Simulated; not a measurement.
# Bismuth, beta-Sn type under r²SCAN: from relaxation to bulk modulus, part 2 of 2

What does r²SCAN give for bismuth in the beta-Sn type structure? We relax it, solve it on a dense k-mesh, switch on spin-orbit coupling, then scale the cell to 7 volumes from 88 to 112 % of the relaxed one and try a fit of the equation of state. The k-meshes are 11×11×7 for the relaxation; 17×17×12 for the dense run; 11×11×7 for spin-orbit coupling; 12×12×8 for the volumes.

DFT, r2SCAN, plane waves (500 eV) with PAW, scalar-relativistic. Earlier steps stand in the parts before.

## 4. Spin-orbit coupling switched on

input.yaml

```yaml
crystal:
  lattice:
    - [-3.1492566387, 3.1870510565, 1.6790230025]
    - [3.1870510565, -3.1492566387, 1.6790230025]
    - [3.1259578482, 3.1259578482, -1.609802457]
  atoms:
    - { symbol: Bi, position: [0.9996455098, 0.0003544902, 1.0] }
    - { symbol: Bi, position: [0.7503544902, 0.2496455098, 0.5] }
hamiltonian:
  xc: r2scan
  pseudopotentials:
    kind: paw_fr
    paw:
      Bi: "pseudopotentials/Bi.paw"
basis:
  ecutwfc: 500
  fft_grid_basis: typed
kpoints:
  mp_grid: { grid: [11, 11, 7], shift: [0, 0, 0] }
magnetization:
  noncollinear: true
  spin_orbit: true
scf:
  occupations: { method: fermi_dirac, width: 0.1 }
output:
  write_density: true
  write_potential: true
  elf: true
  volumetric_format: npy
```

The run is started by

```console
> dft run input.yaml --threads 1 --pin off --max-ram 3584MiB --backend cpu --events-out ev --progress --plain --runs-dir out
```

What it wrote (excerpt; [...] marks lines left out):

```text
[...]
Pseudopotentials: kind: paw_fr
Pseudopotential: Bi, paw_fr, valence charge 15, recommended cutoff 500 eV (meta_gga), <dir>
Functional definition: r2SCAN
[...]
non-collinear run that drives no moment, with spin-orbit: no starting moment large enough to seed its density (crystal.atoms[].spin), no starting occupations that ask for one, no magnetisation constraint and no magnetic field, so the semilocal B_xc is pinned to zero
Crystal: 2 atoms, lattice volume = 66.898 Å³
Basis set: ecut = 500 eV, 1705 PW (Γ), exchange–correlation on 144×144×144 points (64 copies of the dense FFT grid, shifted against one another)
Bands: 38, of which v1, the nominal top of the filled ones, is band 30 counted from 1 (29 counted from 0)
Symmetry: 4 space group operations + 4 with time reversal
Magnetic group: BNS 15.86 (UNI 93), of the structure as read, at distance tolerance 4.1e-5 Å
k-points: 234 of 847
[...]
spin=Noncollinear: Kerker preconditioning applied to the charge; magnetization (m_x, m_y, m_z) channels mix plain (no charge-response kernel on spin).
[...]
SCF iter   7: F=-24754.614157 eV  HF=-24754.614157 eV  |F-HF|=3.89e-8  |Δ(HF+E_count)|=   2.91e-7  Δρ=6.12e-6  dr2=2.81e-8  dr2_τ=9.93e-11  dr2_m=0.00e0 (ungated)  ethr=3.33e-10  |M|=0.00e0 ∫|m|=0.00e0 μB  |m|>n=0.0e0 m-floor=0.0e0 τ_xc=0.0e0  ⟨swp⟩=5.4  Hψ=16974  notcnv=0
[...]
SCF converged after 7 iterations
Magnetization: |M| = 0.0000 μB,  M = (+0.0000, +0.0000, +0.0000) μB
Absolute magnetization: 0.0000 μB (∫|m|)
  site 0: m = (+0.0000, +0.0000, +0.0000) μB, |m| = 0.0000 μB  (R = 1.34 Å)
  site 1: m = (+0.0000, +0.0000, +0.0000) μB, |m| = 0.0000 μB  (R = 1.34 Å)
Free energy (F): -24754.614157 eV
[...]
E sigma→0 (E₀):  -24754.592966 eV
Entropy (-TS):   -0.042382 eV (-21.191 meV/atom)
Fermi energy:    10.324893 eV
[...]
--- Band table (eV; the first three rows and the last of 234) ---
[...]
```

It took 5.5 min on 1 thread of Intel Xeon Platinum 8259CL at 2.50GHz (Skylake/Cascade Lake), shared host; peak memory 1.5 GiB.

With and without spin-orbit coupling:

|  | scalar-relativistic | with spin-orbit coupling |
| --- | --- | --- |
| k-mesh | 17×17×12 | 11×11×7 |
| gap on the mesh | none (levels filled in part) | none (levels filled in part) |

The meshes differ, so small differences between the columns need not come from spin-orbit coupling.

The maps below are laid out on this run's own conventional cell (a, b, c = 3.358, 8.961, 4.705 Å).

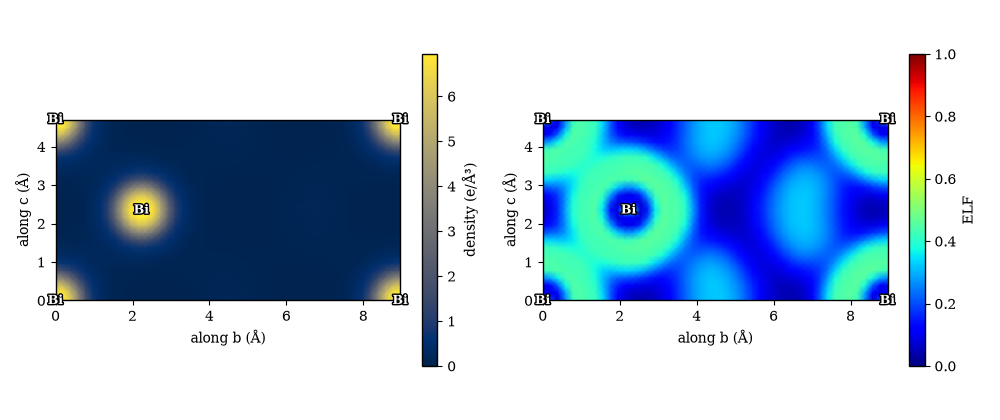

Density (left) and ELF (right) in a lattice plane of the grid's cell (edges 8.96 and 4.70 Å, at 0.000 of the third edge), which holds Bi. Only atoms in the plane are labelled; the density scale stops at 6.94 e/Å³. Both are smooth fields of the valence electrons: close to the nuclei they are not physical.

## 5. The cell scaled to 88 % of its volume

input.yaml

```yaml
crystal:
  lattice:
    - [-3.0178821587, 3.0540999435, 1.608980831]
    - [3.0540999435, -3.0178821587, 1.608980831]
    - [2.9955553012, 2.9955553012, -1.5426478917]
  atoms:
    - { symbol: Bi, position: [0.9996455098, 0.0003544902, 1.0] }
    - { symbol: Bi, position: [0.7503544902, 0.2496455098, 0.5] }
hamiltonian:
  xc: r2scan
  pseudopotentials:
    kind: paw
    paw:
      Bi: "pseudopotentials/Bi.paw"
basis:
  ecutwfc: 500
  fft_grid_basis: typed
kpoints:
  mp_grid: { grid: [12, 12, 8], shift: [0, 0, 0] }
magnetization:
  spin_polarized: false
scf:
  occupations: { method: fermi_dirac, width: 0.1 }
  lower_state_search: "off"
output:
  stress: true
```

The run is started by

```console
> dft run input.yaml --threads 1 --pin off --max-ram 3584MiB --backend cpu --events-out ev --progress --plain --runs-dir out
```

What it wrote (excerpt; [...] marks lines left out):

```text
[...]
Pseudopotentials: kind: paw
Pseudopotential: Bi, paw, valence charge 15, recommended cutoff 500 eV (meta_gga), <dir>
Functional definition: r2SCAN
[...]
Crystal: 2 atoms, lattice volume = 58.871 Å³
Basis set: ecut = 500 eV, 1505 PW (Γ), exchange–correlation on 144×144×144 points (64 copies of the dense FFT grid, shifted against one another)
Bands: 19, of which v1, the nominal top of the filled ones, is band 15 counted from 1 (14 counted from 0)
Symmetry: 4 space group operations
Space group: C2/c (ITA 15), of the structure as read, at distance tolerance 3.9e-5 Å
k-points: 320 of 1152
[...]
SCF iter   1: F=-24821.733831 eV  HF=-24821.718662 eV  |F-HF|=1.52e-2  |Δ(HF+E_count)|=         —  Δρ=3.31e-3  dr2=6.17e-3  dr2_τ=6.05e-4  ethr=1.77e-3  ⟨swp⟩=6.0  Hψ=29885  notcnv=0
[...]
SCF iter   6: F=-24821.737599 eV  HF=-24821.737599 eV  |F-HF|=5.56e-9  |Δ(HF+E_count)|=   1.57e-7  Δρ=5.86e-6  dr2=2.27e-8  dr2_τ=7.00e-10  ethr=3.33e-10  ⟨swp⟩=5.0  Hψ=23615  notcnv=0
[...]
SCF converged after 6 iterations
Free energy (F): -24821.737599 eV
[...]
E sigma→0 (E₀):  -24821.720839 eV
Entropy (-TS):   -0.033519 eV (-16.760 meV/atom)
Fermi energy:    12.614317 eV
[...]
--- Stress (GPa, compression-positive) ---
        9.098403       0.213182      -0.174451
        0.213182       9.098403      -0.174451
       -0.174451      -0.174451       9.222070
  P = ⅓ Tr σ = 9.1396 GPa (91.396 kbar)
```

Run time: 52 s. Hardware: 1 thread of Intel Xeon Platinum 8259CL at 2.50GHz (Skylake/Cascade Lake), shared host; peak memory 0.98 GiB.

## 6. The cell scaled to 92 % of its volume

input.yaml: that of step 5 with these lines changed.

```diff
@@ -2,5 +2,5 @@
   lattice:
-    - [-3.0178821587, 3.0540999435, 1.608980831]
-    - [3.0540999435, -3.0178821587, 1.608980831]
-    - [2.9955553012, 2.9955553012, -1.5426478917]
+    - [-3.0629318176, 3.0996902461, 1.6329990112]
+    - [3.0996902461, -3.0629318176, 1.6329990112]
+    - [3.0402716744, 3.0402716744, -1.5656758821]
   atoms:
```

The run is started by

```console
> dft run input.yaml --threads 1 --pin off --max-ram 3584MiB --backend cpu --events-out ev --progress --plain --runs-dir out
```

What it wrote (excerpt; [...] marks lines left out):

```text
[...]
Pseudopotentials: kind: paw
Pseudopotential: Bi, paw, valence charge 15, recommended cutoff 500 eV (meta_gga), <dir>
Functional definition: r2SCAN
[...]
Crystal: 2 atoms, lattice volume = 61.547 Å³
Basis set: ecut = 500 eV, 1547 PW (Γ), exchange–correlation on 144×144×144 points (64 copies of the dense FFT grid, shifted against one another)
Bands: 19, of which v1, the nominal top of the filled ones, is band 15 counted from 1 (14 counted from 0)
Symmetry: 4 space group operations
Space group: C2/c (ITA 15), of the structure as read, at distance tolerance 3.9e-5 Å
k-points: 320 of 1152
[...]
SCF iter   1: F=-24821.854679 eV  HF=-24821.843951 eV  |F-HF|=1.07e-2  |Δ(HF+E_count)|=         —  Δρ=3.22e-3  dr2=5.97e-3  dr2_τ=4.20e-4  ethr=1.77e-3  ⟨swp⟩=6.1  Hψ=30256  notcnv=0
[...]
SCF iter   6: F=-24821.858037 eV  HF=-24821.858037 eV  |F-HF|=1.51e-9  |Δ(HF+E_count)|=   1.40e-7  Δρ=5.41e-6  dr2=2.29e-8  dr2_τ=5.25e-10  ethr=3.33e-10  ⟨swp⟩=5.0  Hψ=23626  notcnv=0
[...]
SCF converged after 6 iterations
Free energy (F): -24821.858037 eV
[...]
E sigma→0 (E₀):  -24821.840470 eV
Entropy (-TS):   -0.035133 eV (-17.567 meV/atom)
Fermi energy:    11.834214 eV
[...]
--- Stress (GPa, compression-positive) ---
        5.404766       0.204572      -0.171609
        0.204572       5.404766      -0.171609
       -0.171609      -0.171609       5.465337
  P = ⅓ Tr σ = 5.4250 GPa (54.250 kbar)
```

It took 46 s on 1 thread of Intel Xeon Platinum 8259CL at 2.50GHz (Skylake/Cascade Lake), shared host; peak memory 1 GiB.

## 7. The cell scaled to 96 % of its volume

input.yaml: that of step 6 with these lines changed.

```diff
@@ -2,5 +2,5 @@
   lattice:
-    - [-3.0629318176, 3.0996902461, 1.6329990112]
-    - [3.0996902461, -3.0629318176, 1.6329990112]
-    - [3.0402716744, 3.0402716744, -1.5656758821]
+    - [-3.106693899, 3.1439775188, 1.6563307208]
+    - [3.1439775188, -3.106693899, 1.6563307208]
+    - [3.0837099956, 3.0837099956, -1.5880457027]
   atoms:
```

The run is started by

```console
> dft run input.yaml --threads 1 --pin off --max-ram 3584MiB --backend cpu --events-out ev --progress --plain --runs-dir out
```

What it wrote (excerpt; [...] marks lines left out):

```text
[...]
Pseudopotentials: kind: paw
Pseudopotential: Bi, paw, valence charge 15, recommended cutoff 500 eV (meta_gga), <dir>
Functional definition: r2SCAN
[...]
Crystal: 2 atoms, lattice volume = 64.222 Å³
Basis set: ecut = 500 eV, 1625 PW (Γ), exchange–correlation on 144×144×144 points (64 copies of the dense FFT grid, shifted against one another)
Bands: 19, of which v1, the nominal top of the filled ones, is band 15 counted from 1 (14 counted from 0)
Symmetry: 4 space group operations
Space group: C2/c (ITA 15), of the structure as read, at distance tolerance 4.0e-5 Å
k-points: 320 of 1152
[...]
SCF iter   1: F=-24821.919898 eV  HF=-24821.912462 eV  |F-HF|=7.44e-3  |Δ(HF+E_count)|=         —  Δρ=3.13e-3  dr2=5.79e-3  dr2_τ=3.49e-4  ethr=1.77e-3  ⟨swp⟩=6.2  Hψ=30287  notcnv=0
[...]
SCF iter   6: F=-24821.923043 eV  HF=-24821.923043 eV  |F-HF|=1.34e-9  |Δ(HF+E_count)|=   1.28e-7  Δρ=5.06e-6  dr2=2.39e-8  dr2_τ=3.94e-10  ethr=3.33e-10  ⟨swp⟩=5.0  Hψ=23623  notcnv=0
[...]
SCF converged after 6 iterations
Free energy (F): -24821.923043 eV
[...]
E sigma→0 (E₀):  -24821.904730 eV
Entropy (-TS):   -0.036626 eV (-18.313 meV/atom)
Fermi energy:    11.118632 eV
[...]
--- Stress (GPa, compression-positive) ---
        2.462409       0.194569      -0.164372
        0.194569       2.462409      -0.164372
       -0.164373      -0.164373       2.487225
  P = ⅓ Tr σ = 2.4707 GPa (24.707 kbar)
```

Run time: 54 s. Hardware: 1 thread of Intel Xeon Platinum 8259CL at 2.50GHz (Skylake/Cascade Lake), shared host; peak memory 1 GiB.

## 8. The cell scaled to 100 % of its volume

input.yaml: that of step 7 with these lines changed.

```diff
@@ -2,5 +2,5 @@
   lattice:
-    - [-3.106693899, 3.1439775188, 1.6563307208]
-    - [3.1439775188, -3.106693899, 1.6563307208]
-    - [3.0837099956, 3.0837099956, -1.5880457027]
+    - [-3.1492566387, 3.1870510565, 1.6790230025]
+    - [3.1870510565, -3.1492566387, 1.6790230025]
+    - [3.1259578482, 3.1259578482, -1.609802457]
   atoms:
```

The run is started by

```console
> dft run input.yaml --threads 1 --pin off --max-ram 3584MiB --backend cpu --events-out ev --progress --plain --runs-dir out
```

What it wrote (excerpt; [...] marks lines left out):

```text
[...]
Pseudopotentials: kind: paw
Pseudopotential: Bi, paw, valence charge 15, recommended cutoff 500 eV (meta_gga), <dir>
Functional definition: r2SCAN
[...]
Crystal: 2 atoms, lattice volume = 66.898 Å³
Basis set: ecut = 500 eV, 1705 PW (Γ), exchange–correlation on 144×144×144 points (64 copies of the dense FFT grid, shifted against one another)
Bands: 19, of which v1, the nominal top of the filled ones, is band 15 counted from 1 (14 counted from 0)
Symmetry: 4 space group operations
Space group: C2/c (ITA 15), of the structure as read, at distance tolerance 4.1e-5 Å
k-points: 320 of 1152
[...]
SCF iter   1: F=-24821.940898 eV  HF=-24821.935727 eV  |F-HF|=5.17e-3  |Δ(HF+E_count)|=         —  Δρ=3.05e-3  dr2=5.63e-3  dr2_τ=3.56e-4  ethr=1.77e-3  ⟨swp⟩=6.2  Hψ=30191  notcnv=0
[...]
SCF iter   6: F=-24821.943890 eV  HF=-24821.943890 eV  |F-HF|=1.34e-9  |Δ(HF+E_count)|=   1.24e-7  Δρ=4.56e-6  dr2=2.21e-8  dr2_τ=3.15e-10  ethr=3.33e-10  ⟨swp⟩=5.0  Hψ=23645  notcnv=0
[...]
SCF converged after 6 iterations
Free energy (F): -24821.943890 eV
[...]
E sigma→0 (E₀):  -24821.924903 eV
Entropy (-TS):   -0.037974 eV (-18.987 meV/atom)
Fermi energy:    10.460260 eV
[...]
--- Stress (GPa, compression-positive) ---
        0.111436       0.184121      -0.154486
        0.184121       0.111436      -0.154486
       -0.154486      -0.154486       0.117852
  P = ⅓ Tr σ = 0.1136 GPa (1.136 kbar)
```

Run time: 63 s. Hardware: 1 thread of Intel Xeon Platinum 8259CL at 2.50GHz (Skylake/Cascade Lake), shared host; peak memory 1 GiB.

## 9. The cell scaled to 104 % of its volume

input.yaml: that of step 8 with these lines changed.

```diff
@@ -2,5 +2,5 @@
   lattice:
-    - [-3.1492566387, 3.1870510565, 1.6790230025]
-    - [3.1870510565, -3.1492566387, 1.6790230025]
-    - [3.1259578482, 3.1259578482, -1.609802457]
+    - [-3.1906989785, 3.2289907483, 1.7011179443]
+    - [3.2289907483, -3.1906989785, 1.7011179443]
+    - [3.1670935899, 3.1670935899, -1.6309864977]
   atoms:
```

The run is started by

```console
> dft run input.yaml --threads 1 --pin off --max-ram 3584MiB --backend cpu --events-out ev --progress --plain --runs-dir out
```

What it wrote (excerpt; [...] marks lines left out):

```text
[...]
Pseudopotentials: kind: paw
Pseudopotential: Bi, paw, valence charge 15, recommended cutoff 500 eV (meta_gga), <dir>
Functional definition: r2SCAN
[...]
Crystal: 2 atoms, lattice volume = 69.574 Å³
Basis set: ecut = 500 eV, 1777 PW (Γ), exchange–correlation on 144×144×144 points (64 copies of the dense FFT grid, shifted against one another)
Bands: 19, of which v1, the nominal top of the filled ones, is band 15 counted from 1 (14 counted from 0)
Symmetry: 4 space group operations
Space group: C2/c (ITA 15), of the structure as read, at distance tolerance 4.1e-5 Å
k-points: 320 of 1152
[...]
SCF iter   1: F=-24821.926538 eV  HF=-24821.922740 eV  |F-HF|=3.80e-3  |Δ(HF+E_count)|=         —  Δρ=2.99e-3  dr2=5.46e-3  dr2_τ=4.15e-4  ethr=1.77e-3  ⟨swp⟩=6.2  Hψ=30383  notcnv=0
[...]
SCF iter   6: F=-24821.929470 eV  HF=-24821.929470 eV  |F-HF|=5.42e-10  |Δ(HF+E_count)|=   1.49e-7  Δρ=4.15e-6  dr2=1.87e-8  dr2_τ=2.69e-10  ethr=3.33e-10  ⟨swp⟩=5.0  Hψ=23705  notcnv=0
[...]
SCF converged after 6 iterations
Free energy (F): -24821.929470 eV
[...]
E sigma→0 (E₀):  -24821.909858 eV
Entropy (-TS):   -0.039225 eV (-19.612 meV/atom)
Fermi energy:    9.852876 eV
[...]
--- Stress (GPa, compression-positive) ---
       -1.769287       0.173775      -0.142961
        0.173775      -1.769287      -0.142961
       -0.142962      -0.142962      -1.771587
  P = ⅓ Tr σ = -1.7701 GPa (-17.701 kbar)
```

Wall time 71 s (1 thread of Intel Xeon Platinum 8259CL at 2.50GHz (Skylake/Cascade Lake), shared host); peak memory 1.1 GiB.

## 10. The cell scaled to 108 % of its volume

input.yaml: that of step 9 with these lines changed.

```diff
@@ -2,5 +2,5 @@
   lattice:
-    - [-3.1906989785, 3.2289907483, 1.7011179443]
-    - [3.2289907483, -3.1906989785, 1.7011179443]
-    - [3.1670935899, 3.1670935899, -1.6309864977]
+    - [-3.2310918612, 3.2698683885, 1.722653369]
+    - [3.2698683885, -3.2310918612, 1.722653369]
+    - [3.2071876385, 3.2071876385, -1.6516340883]
   atoms:
```

The run is started by

```console
> dft run input.yaml --threads 1 --pin off --max-ram 3584MiB --backend cpu --events-out ev --progress --plain --runs-dir out
```

What it wrote (excerpt; [...] marks lines left out):

```text
[...]
Pseudopotentials: kind: paw
Pseudopotential: Bi, paw, valence charge 15, recommended cutoff 500 eV (meta_gga), <dir>
Functional definition: r2SCAN
[...]
Crystal: 2 atoms, lattice volume = 72.250 Å³
Basis set: ecut = 500 eV, 1831 PW (Γ), exchange–correlation on 144×144×144 points (64 copies of the dense FFT grid, shifted against one another)
Bands: 19, of which v1, the nominal top of the filled ones, is band 15 counted from 1 (14 counted from 0)
Symmetry: 4 space group operations
Space group: C2/c (ITA 15), of the structure as read, at distance tolerance 4.2e-5 Å
k-points: 320 of 1152
[...]
SCF iter   1: F=-24821.884005 eV  HF=-24821.880817 eV  |F-HF|=3.19e-3  |Δ(HF+E_count)|=         —  Δρ=2.94e-3  dr2=5.30e-3  dr2_τ=5.09e-4  ethr=1.77e-3  ⟨swp⟩=6.2  Hψ=30392  notcnv=0
[...]
SCF iter   6: F=-24821.886869 eV  HF=-24821.886869 eV  |F-HF|=2.83e-9  |Δ(HF+E_count)|=   1.81e-7  Δρ=3.97e-6  dr2=1.66e-8  dr2_τ=2.50e-10  ethr=3.33e-10  ⟨swp⟩=5.0  Hψ=23648  notcnv=0
[...]
SCF converged after 6 iterations
Free energy (F): -24821.886869 eV
[...]
E sigma→0 (E₀):  -24821.866652 eV
Entropy (-TS):   -0.040433 eV (-20.217 meV/atom)
Fermi energy:    9.291061 eV
[...]
--- Stress (GPa, compression-positive) ---
       -3.273078       0.163828      -0.130473
        0.163828      -3.273078      -0.130473
       -0.130473      -0.130473      -3.278901
  P = ⅓ Tr σ = -3.2750 GPa (-32.750 kbar)
```

Run time: 61 s. Hardware: 1 thread of Intel Xeon Platinum 8259CL at 2.50GHz (Skylake/Cascade Lake), shared host; peak memory 1.1 GiB.

## 11. The cell scaled to 112 % of its volume

input.yaml: that of step 10 with these lines changed.

```diff
@@ -2,5 +2,5 @@
   lattice:
-    - [-3.2310918612, 3.2698683885, 1.722653369]
-    - [3.2698683885, -3.2310918612, 1.722653369]
-    - [3.2071876385, 3.2071876385, -1.6516340883]
+    - [-3.2704993043, 3.3097487626, 1.7436634075]
+    - [3.3097487626, -3.2704993043, 1.7436634075]
+    - [3.2463035379, 3.2463035379, -1.6717779527]
   atoms:
```

The run is started by

```console
> dft run input.yaml --threads 1 --pin off --max-ram 3584MiB --backend cpu --events-out ev --progress --plain --runs-dir out
```

What it wrote (excerpt; [...] marks lines left out):

```text
[...]
Pseudopotentials: kind: paw
Pseudopotential: Bi, paw, valence charge 15, recommended cutoff 500 eV (meta_gga), <dir>
Functional definition: r2SCAN
[...]
Crystal: 2 atoms, lattice volume = 74.926 Å³
Basis set: ecut = 500 eV, 1891 PW (Γ), exchange–correlation on 160×160×144 points (64 copies of the dense FFT grid, shifted against one another)
Bands: 19, of which v1, the nominal top of the filled ones, is band 15 counted from 1 (14 counted from 0)
Symmetry: 4 space group operations
Space group: C2/c (ITA 15), of the structure as read, at distance tolerance 4.2e-5 Å
k-points: 320 of 1152
[...]
SCF iter   1: F=-24821.818970 eV  HF=-24821.815811 eV  |F-HF|=3.16e-3  |Δ(HF+E_count)|=         —  Δρ=2.90e-3  dr2=5.18e-3  dr2_τ=6.22e-4  ethr=1.77e-3  ⟨swp⟩=6.3  Hψ=30704  notcnv=0
[...]
SCF iter   6: F=-24821.821768 eV  HF=-24821.821768 eV  |F-HF|=6.07e-9  |Δ(HF+E_count)|=   2.21e-7  Δρ=3.99e-6  dr2=1.59e-8  dr2_τ=2.45e-10  ethr=3.33e-10  ⟨swp⟩=5.0  Hψ=23810  notcnv=0
[...]
SCF converged after 6 iterations
Free energy (F): -24821.821768 eV
[...]
E sigma→0 (E₀):  -24821.800948 eV
Entropy (-TS):   -0.041641 eV (-20.820 meV/atom)
Fermi energy:    8.770047 eV
[...]
--- Stress (GPa, compression-positive) ---
       -4.472968       0.154538      -0.117533
        0.154538      -4.472968      -0.117533
       -0.117533      -0.117533      -4.478998
  P = ⅓ Tr σ = -4.4750 GPa (-44.750 kbar)
```

Run time: 77 s. Hardware: 1 thread of Intel Xeon Platinum 8259CL at 2.50GHz (Skylake/Cascade Lake), shared host; peak memory 1.1 GiB.

## 12. Fitting the volumes

The cell was scaled evenly, with its shape and the fractional positions fixed.

```csv
V (Å³/atom),E − E₀ (meV/atom),P from the stress (GPa),P from the fit (GPa)
29.435,102.0,9.14,9.09
30.773,42.2,5.42,5.38
32.111,10.1,2.47,2.43
33.449,0.0,0.11,0.07
34.787,7.5,-1.77,-1.81
36.125,29.1,-3.28,-3.31
37.463,62.0,-4.47,-4.51
```

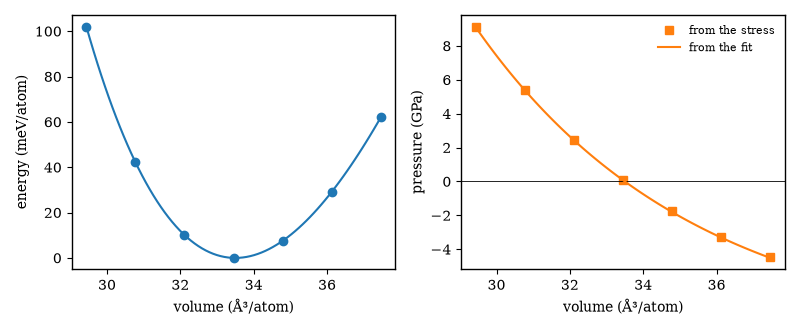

Energy and pressure against volume; the lines are the Birch-Murnaghan fit.

Fit (Birch-Murnaghan, third order): V₀ = 33.497 Å³/atom, B₀ = 52 GPa, B₀′ = 4.6, largest residual 0.01 meV/atom.

## 13. Summary of results

The summary covers parts 1 to 2.

| quantity | value |
| --- | --- |
| space group (spins left aside) | C2/c (No. 15) |
| conventional cell | a = 3.358 Å, b = 8.961 Å, c = 4.705 Å, β = 109.10° |
| volume | 33.449 Å³/atom |
| shortest distance | 3.244 Å |
| gap on the mesh | none (levels filled in part) |
| relative to A7 rhombohedral | +90 meV/atom |
| V₀, B₀, B₀′ | 33.497 Å³/atom, 52 GPa, 4.6 |

**Reading.** From the guessed start the volume grew by 0.0 % in 6 steps. The cell has left its prototype: it ends as C2/c. What follows belongs to that structure, not to the type named at the start. The mesh has less symmetry than the lattice, which may have let the distortion in. Against the reference form of bismuth (A7 rhombohedral, computed apart with the same settings) it stands 90 meV/atom higher. No gap shows: it is a metal or semimetal at this level. Totals with and without spin-orbit coupling (+33.7 eV/atom apart) can't be read as binding, since the two-component data shift the zero of energy. B₀ comes out at 52 GPa; letting shape and positions relax at each volume could only lower it.
